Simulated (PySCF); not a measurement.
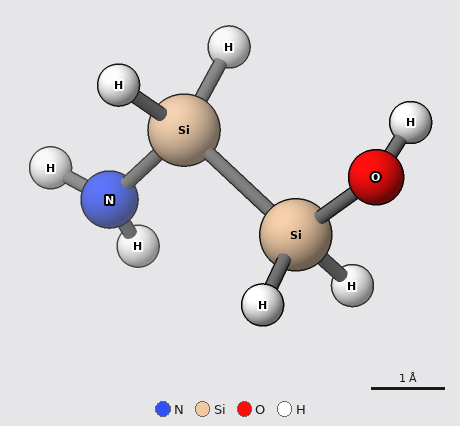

Starting structure of Si2NH7O. A ball-and-stick model, seen at a tilt.

The start comes from GFN2-xTB. Its atoms were then displaced at random by about 0.01 Å.

Computed with PBE0-D3(BJ)/def2-SVP geometry optimisation, gas phase in PySCF 2.14.0, density-fitted response routines.

```xyz
11

N    -1.8633   -0.2245   -0.8705
Si   -0.7953   -0.1280    0.4543
Si    1.2972   -0.0673   -0.4615
O     2.4791    0.0448    0.7199
H    -1.7736    0.4333   -1.6550
H    -2.8685   -0.3234   -0.6896
H    -1.0501    1.0093    1.3794
H    -1.1236   -1.3049    1.2431
H     1.5153    1.0715   -1.3610
H     1.7855   -1.2766   -1.1117
H     2.4355    0.7400    1.3769
```

Question: Where does the relaxation end?

Answer: After 8 geometry steps the energy has fallen by 25.1 kJ/mol. H9 moves most after the best rigid fit: 0.19 Å. By element the largest moves are H 0.19 Å, O 0.14 Å, N 0.12 Å, Si 0.10 Å. Among the contacts that change: Si2–Si3 2.285 → 2.349 Å, Si2–H8 1.454 → 1.496 Å, Si3–H9 1.468 → 1.504 Å, Si3–H10 1.457 → 1.490 Å. Bond angles that change, for instance: O4–Si3–H10 97.7° → 106.1°, O4–Si3–H9 106.0° → 111.8°, Si2–Si3–H10 117.6° → 111.8°. The run took 31 s on 1 thread of Arm Neoverse V1, on a shared host.

The structure at the end:

```xyz
11

N    -1.9035   -0.1156   -0.8972
Si   -0.8012   -0.1702    0.4424
Si    1.3810   -0.1118   -0.4258
O     2.5082    0.1610    0.7826
H    -1.7824    0.5903   -1.6147
H    -2.8873   -0.3163   -0.7549
H    -0.9194    0.9441    1.4557
H    -1.0602   -1.4339    1.1999
H     1.4343    0.9499   -1.4899
H     1.7605   -1.4061   -1.0594
H     2.3082    0.8829    1.3854
```

The end point in the same view:

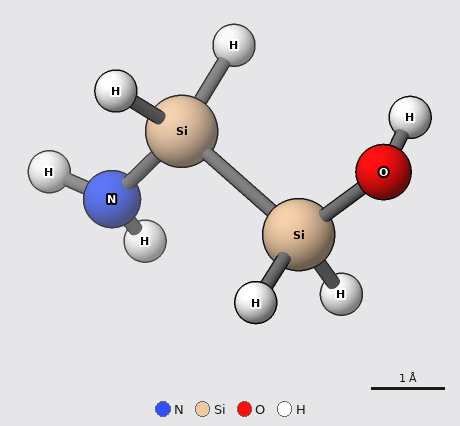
